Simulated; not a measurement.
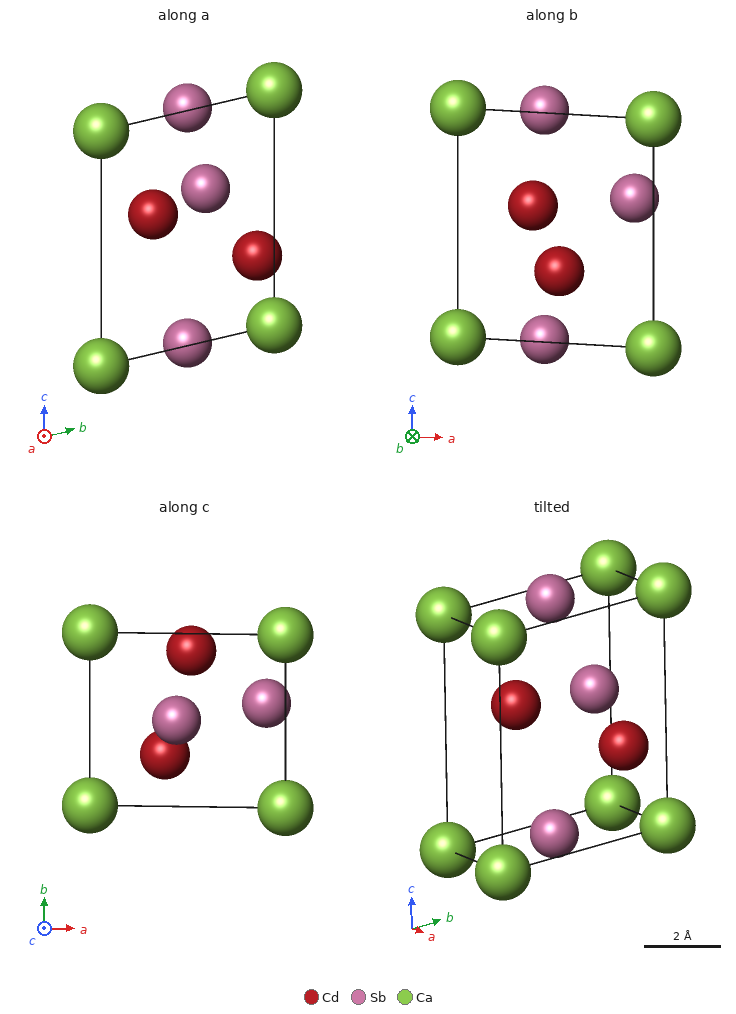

We look at a spheres-only model of the crystal along the a axis, along the b axis, along the c axis and slightly off an axis. Atoms at the boundary of the simulation cell (the box) are drawn once for each face, edge or corner they touch.

Lattice parameters: a = 5.2056 Å, b = 4.7246 Å, c = 6.2590 Å, α = 76.657°, β = 93.543°, γ = 91.563°.

Give the structure in the form of a CIF in P1 with every atom of the cell, with free fractional coordinates to two decimals.

```cif
data_structure
_symmetry_space_group_name_H-M 'P 1'
_symmetry_Int_Tables_number 1
_cell_length_a 5.2056
_cell_length_b 4.7246
_cell_length_c 6.2590
_cell_angle_alpha 76.657
_cell_angle_beta 93.543
_cell_angle_gamma 91.563
_cell_volume 149.48
loop_
_atom_site_label
_atom_site_type_symbol
_atom_site_fract_x
_atom_site_fract_y
_atom_site_fract_z
_atom_site_occupancy
Cd1 Cd 0.52 0.90 0.31 1
Cd2 Cd 0.38 0.30 0.59 1
Sb1 Sb 0.90 0.60 0.65 1
Sb2 Sb 0.44 0.50 0.01 1
Ca1 Ca 0.00 0.00 0.00 1
```

The structure is a made-up disordered cell; no relaxation was done. An electronic-structure calculation with the program was run on it.

At this level of theory the cell isn't at rest (force components up to 0.8 eV/Å), so its distances can differ from those at equilibrium, the more so the softer the solid.

The run behind this (5 atoms in its input) needed 52 s of wall time on 2 threads (processor not recorded). The program was a development build.
